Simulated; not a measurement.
# Electrostatic potential of three layers of 1T-PtS₂

Three layers of 1T-PtS₂ between vacuum on both sides (PBE-D3(BJ), 18 × 18 k-points in the plane). The curve is the electrostatic potential energy of an electron, averaged over planes parallel to the surface; zero is the valence edge.

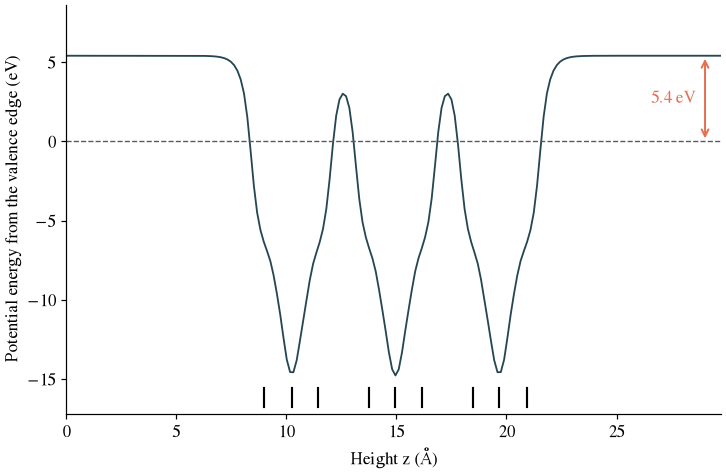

Away from the layers the potential is flat, and its height above the valence edge is the ionisation energy: 5.4 eV on both faces. The ticks at the foot mark the nine atomic layers, 11.9 Å from the first to the last. Near the atoms the curve depends on how their cores are smoothed; only its flat parts count here. PBE puts the valence edge too high as a rule, so measured ionisation energies tend to be larger.

Unless a measurement is named, the values are calculated.

Measured cost: 58 s on 4 threads of AMD EPYC (Zen 3), shared host (SCF, bands and DOS, PBE-D3(BJ), PtS2, 9 atoms, k-mesh 18×18×1, cutoff 420 eV).
